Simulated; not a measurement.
## C2HCuFO: one change and its effect

System: C2HCuFO, charge +1.
Method of the first run: RKS SPW92 (LDA)/def2-TZVP.

Text and figures count atoms from 1; the logs count them from 0 in places.

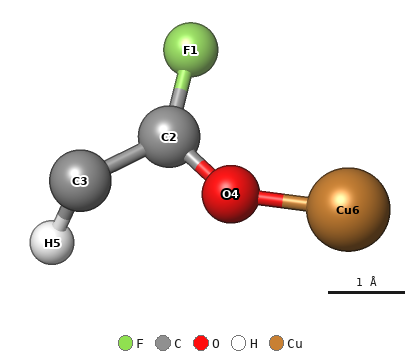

Fig. 1: The structure as given in the input (ball-and-stick view, seen at a tilt; atoms are numbered from 1 in the order of the input). Sticks mark near contacts.

Input file, the first run:
```yaml
crystal:
  periodic: [false, false, false]
  atoms:
    - { symbol: F, position_ang: [1.356167, 0.275355, 0.016352] }
    - { symbol: C, position_ang: [0.077707, 0.017767, -0.04262] }
    - { symbol: C, position_ang: [-1.02037, 0.817334, 0.013189] }
    - { symbol: O, position_ang: [-0.413503, -1.110456, 0.013079] }
    - { symbol: H, position_ang: [-1.588246, 1.010972, -0.908823] }
    - { symbol: Cu, position_ang: [0.0, -2.64, 0.0] }
total_charge: 1
basis:
  gaussian: { orbitals: def2-TZVP }
hamiltonian:
  xc: lda
output:
  forces: true
```

Command:
```bash
dft run input.yaml --threads 1 --pin off --max-ram 2560MiB --backend cpu --events-out ev --progress --plain --runs-dir out
```

Hardware: 1 thread of Arm Neoverse N1, 98 GiB of memory available, shared host.

Output (the first run):
```
Engine: dft, aarch64-unknown-linux-gnu
Functional definition: SPW92
  exchange = slater_x
  correlation = pw_c
1164 factors; their error is unknown
mean field evaluation 1: about -51335.6222 eV, gradient 1.5e2 eV
mean field evaluation 2: about -50366.5209 eV, gradient 6.3e2 eV
mean field evaluation 4: about -51356.9334 eV, gradient 3.5e1 eV
mean field evaluation 8: about -51359.9629 eV, gradient 3.4e0 eV
mean field evaluation 16: about -51359.9401 eV, gradient 5.1e-2 eV
mean field -51359.94011108 eV, -1887.4429860645 hartree, gradient 1.6e-5 eV, S^2 0.000000; 1 other end points of the search recorded, 0 dependent functions left out
the calculation of the forces begins
reference -51359.94014981 eV, -1887.4429874876 hartree; 29, 29 occupied and 146, 146 virtual orbitals, 1164 factors
Total energy: -51359.94014981 eV, -1887.4429874876 hartree
Atom 0 at     1.356167     0.275355     0.016352 Å, force    -0.967531    -0.356201     0.006258 eV/Å
Atom 1 at     0.077707     0.017767    -0.042620 Å, force     1.035621     2.658415     0.120827 eV/Å
Atom 2 at    -1.020370     0.817334     0.013189 Å, force     0.367966     0.324272    -0.302198 eV/Å
Atom 3 at    -0.413503    -1.110456     0.013079 Å, force    -1.628846     3.082130     0.078472 eV/Å
Atom 4 at    -1.588246     1.010972    -0.908823 Å, force    -0.269958     0.246333     0.078606 eV/Å
Atom 5 at     0.000000    -2.640000     0.000000 Å, force     1.462748    -5.954949     0.018035 eV/Å
Dipole moment:    -0.152674    -0.357988    -0.287103 e Å
```

For the second run the input was changed thus:
```diff
-    - { symbol: Cu, position_ang: [0.0, -2.64, 0.0] }
+    - { symbol: Cu, position_ang: [-4.62, 3.96, 0.0] }
```

What does this change do to the results?

With the same method and basis, the second run lies 28.3 kcal/mol higher. The largest force goes from 6.132 to 1.645 eV/Å. On the same kind of shared host the second run took about 1.8 times as long.

Output (the second run):
```
Engine: dft, aarch64-unknown-linux-gnu
Functional definition: SPW92
  exchange = slater_x
  correlation = pw_c
1164 factors; their error is unknown
mean field evaluation 1: about -51337.0198 eV, gradient 1.4e2 eV
mean field evaluation 2: about -50665.7574 eV, gradient 5.8e2 eV
mean field evaluation 4: about -51058.3860 eV, gradient 2.8e2 eV
mean field evaluation 8: about -51358.7365 eV, gradient 2.3e0 eV
mean field evaluation 16: about -51342.8617 eV, gradient 4.4e1 eV
mean field -51358.71183687 eV, -1887.3978478198 hartree, gradient 1.6e-5 eV, S^2 0.000000; 1 other end points of the search recorded, 0 dependent functions left out
the calculation of the forces begins
reference -51358.71187911 eV, -1887.3978493720 hartree; 29, 29 occupied and 146, 146 virtual orbitals, 1164 factors
Total energy: -51358.71187911 eV, -1887.3978493720 hartree
Atom 0 at     1.356167     0.275355     0.016352 Å, force    -0.796159    -0.040179    -0.117767 eV/Å
Atom 1 at     0.077707     0.017767    -0.042620 Å, force     1.474242    -0.552497     0.478460 eV/Å
Atom 2 at    -1.020370     0.817334     0.013189 Å, force    -0.358711    -0.048099    -0.331444 eV/Å
Atom 3 at    -0.413503    -1.110456     0.013079 Å, force    -0.274654     0.695204    -0.103224 eV/Å
Atom 4 at    -1.588246     1.010972    -0.908823 Å, force    -0.044965    -0.046626     0.013230 eV/Å
Atom 5 at    -4.620000     3.960000     0.000000 Å, force     0.000247    -0.007803     0.060745 eV/Å
Dipole moment:    -1.262398     1.257333    -0.274017 e Å
```

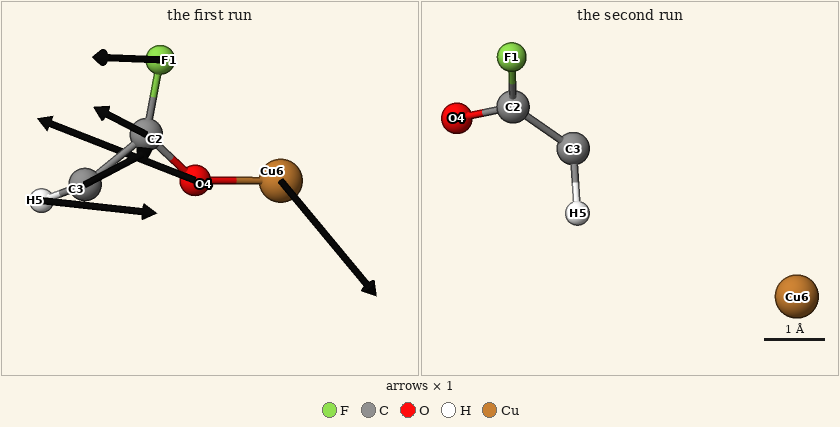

Fig. 2: The two input geometries at one scale (ball-and-stick view, seen at a tilt). The black arrows on the first give the shifts of the atoms after the best rigid fit, at true length. O4 moves most after the best rigid fit: 2.85 Å. By element the largest moves are O 2.85 Å, Cu 2.64 Å, H 1.97 Å, F 1.50 Å, C 1.45 Å. Among the contacts that change: O4–Cu6 1.585 → 6.588 Å.

The two runs side by side:

| quantity | the first run | the second run |
| --- | --- | --- |
| outcome | converged | converged |
| total energy (hartree) | −1887.442987 | −1887.397849 |
| largest force (eV/Å) | 6.132 | 1.645 |
| basis functions | 175 | 175 |
| wall time (shared host) | 7 s | 13 s |
